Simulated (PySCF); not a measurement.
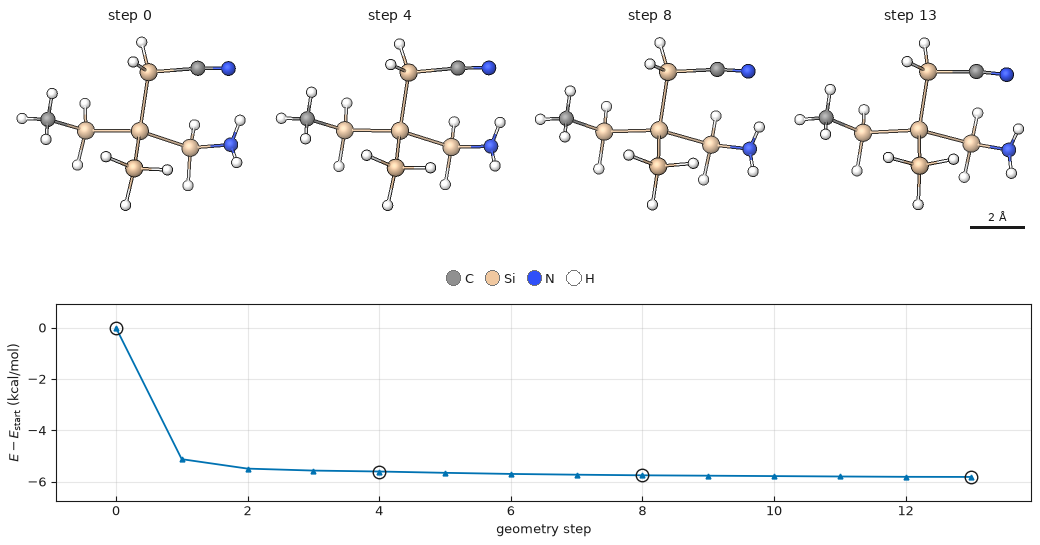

Frames of a relaxation of C₂H₁₄N₂Si₅, marked on the history of the run. A ball-and-stick model, seen at a tilt.

The start comes from GFN2-xTB.

Theory: PBE0-D3(BJ)/def2-SVP geometry optimisation, gas phase (PySCF 2.14.0, density-fitted response routines). 

### Describe the path.

The largest move after the best rigid fit is that of an H atom, 0.54 Å. Largest moves by element: H 0.54 Å, N 0.33 Å, Si 0.23 Å, C 0.17 Å. Among the contacts that change: H–Si 1.465 → 1.494 Å, Si–Si 2.360 → 2.338 Å, C–Si 1.900 → 1.884 Å, C–H 1.086 → 1.100 Å. Bond angles that change, for instance: Si–Si–H 113.5° → 108.0°, N–Si–H 104.5° → 109.6°, Si–Si–Si 113.9° → 118.8°. The energy falls by 5.82 kcal/mol in 13 geometry steps. The run took 6.2 min on 1 thread of Intel(R) Xeon(R) 6975P-C (shared host). From step 0 to 4: an H atom moves most (0.19 Å), energy −5.60 kcal/mol. From step 4 to 8: an H atom moves most (0.27 Å), energy −0.15 kcal/mol. From step 8 to 13: an N atom moves most (0.28 Å), energy −0.06 kcal/mol.
